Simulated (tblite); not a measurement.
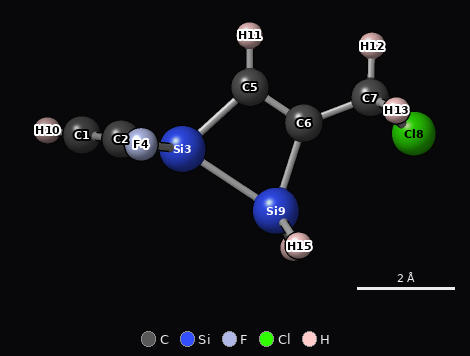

**Figure 1.** The input geometry (ball-and-stick view, seen at an oblique angle; atoms are numbered from 1 in the order of the input).

Frequency calculation, with input and output: C₅H₆ClFSi₂

The run: frequency calculation of C₅H₆ClFSi₂. Method and program: GFN2-xTB harmonic vibrations, gas phase (tblite 0.8.0).

It belongs to a series of runs on one base structure; here: H on C replaced by CH2Cl.

Input file:
```
{"job": {"kind": "ir", "xc": "GFN2-xTB", "basis": "xTB"}, "charge": 0, "multiplicity": 1}
C      3.646697    -1.490468     0.607674
C      2.792364    -0.720193     0.257735
Si     1.458575     0.413562    -0.336041
F      2.237458     1.819602    -0.594570
C      0.000614     0.631691     0.866953
C     -1.081608     0.360383     0.119696
C     -2.484226     0.390415     0.594899
Cl    -3.282223    -1.172268     0.216835
Si    -0.420160    -0.069252    -1.626916
H      4.401617    -2.150604     0.926545
H     -0.039043     0.903636     1.912553
H     -2.562263     0.534383     1.674475
H     -3.064108     1.155436     0.074748
H     -0.685003    -1.442890    -2.056386
H     -0.923105     0.844556    -2.660113
```

The first line tells a small driver script what to run in tblite; the rest is the geometry in Å.

Run on 1 CPU thread, shared host.

Run as:
```bash
OMP_NUM_THREADS=1 python <driver script> task.json out
```

The program's output:
```
mode    cm-1     km/mol
  1      23.9      1.78
  2      54.8      2.51
  3      70.6      0.04
  4     104.8      2.98
  5     130.1      3.81
  6     146.9     10.35
  7     231.9     10.76
  8     254.3     36.62
  9     264.8     16.25
 10     288.6     12.00
 11     335.9      5.81
 12     380.1      4.84
 13     398.8     19.83
 14     448.3      5.24
 15     536.2     39.90
 16     579.7    109.52
 17     610.6    228.32
 18     669.3      2.88
 19     679.8     37.45
 20     683.4     47.77
 21     720.6     59.69
 22     755.9    118.21
 23     782.5    268.50
 24     806.1    199.73
 25     834.2     52.26
 26     911.4      9.30
 27    1100.2      6.34
 28    1111.5      6.09
 29    1206.2     14.28
 30    1233.2     22.53
 31    1424.9      1.21
 32    1590.5     14.97
 33    2198.8    370.80
 34    2202.4     23.13
 35    2241.5    252.54
 36    2951.7      5.71
 37    2955.4      8.69
 38    3048.5     55.90
 39    3354.9      0.06
```

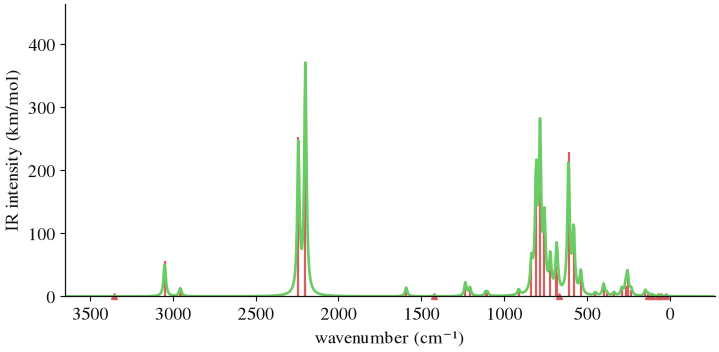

**Figure 2.** Harmonic infrared spectrum, unscaled: sticks (degenerate modes added up, dark ones marked on the axis) with a Lorentzian envelope of 16 cm⁻¹ full width, scaled to the tallest stick. 39 modes from 24 to 3355 cm⁻¹, none imaginary. The strongest line is at 2199 cm⁻¹ (371 km/mol).

Summary:

```json
{"quantity": "outcome", "value": "converged"}
{"quantity": "total energy", "value": "−718.8023 eV"}
{"quantity": "zero-point energy", "value": "54.7860 kcal/mol"}
{"quantity": "wall time", "value": "1.3 s"}
{"quantity": "peak memory", "value": "0.18 GiB"}
```

Hardware used: one thread of Arm Neoverse N1. The machine was shared with other jobs.
